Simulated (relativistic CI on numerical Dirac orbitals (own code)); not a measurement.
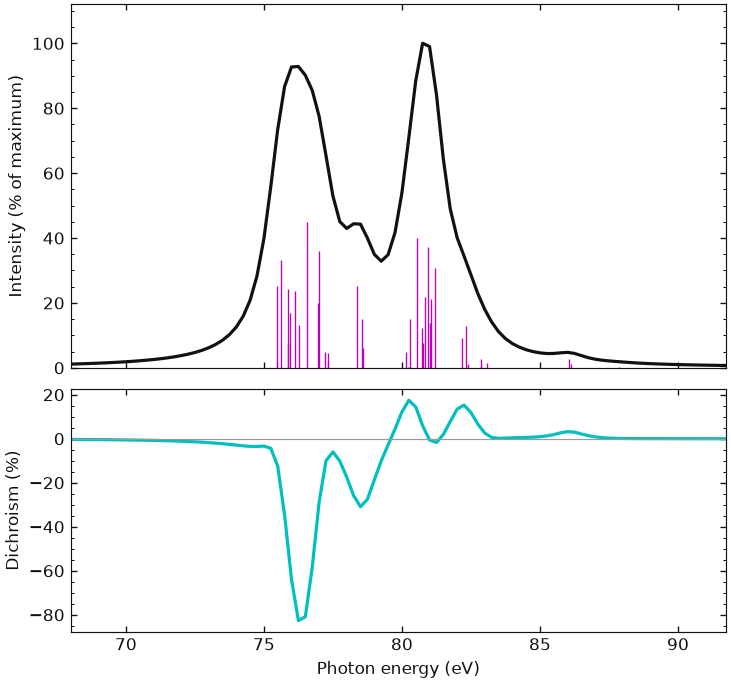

M₂,₃ X-ray absorption of Cu³⁺, [Ar] 3d⁸, in a field of D3d symmetry with 10Dq = 15,400, Dσ = 860, Dτ = 60 cm⁻¹. Sticks are the strongest transitions, on a scale of their own. Multiplet model: relativistic Dirac–Coulomb–Breit theory, one configuration a step, Slater integrals scaled by 0.7, 300 K, Voigt broadening (Lorentzian 1.2 eV, Gaussian 0.3 eV full widths), computed with a radial Dirac CI code. Dichroism is for the ground state at zero temperature, magnetised by an exchange field of 10 meV on Sz.

Question: Give the peaks, the centroid and the ground-state spin.

Answer: The main maxima lie at 76.1 eV (93), 78.4 eV (44) and 80.9 eV (100), heights in % of the largest; the centroid is at 78.6 eV. The ground state has S = 1.00. The circular dichroism (Δm = −1 less Δm = +1) is largest at 76.2 eV, −83 % of the isotropic maximum. The magnetised ground state has ⟨Lz⟩ = −0.25 and ⟨Sz⟩ = −1.00.

Limits of the model: free-ion energies, so absolute edge positions are off by a few eV from solids; core and valence shell share one n, so the strongest features autoionise and are far broader and can lie several eV off in experiment.
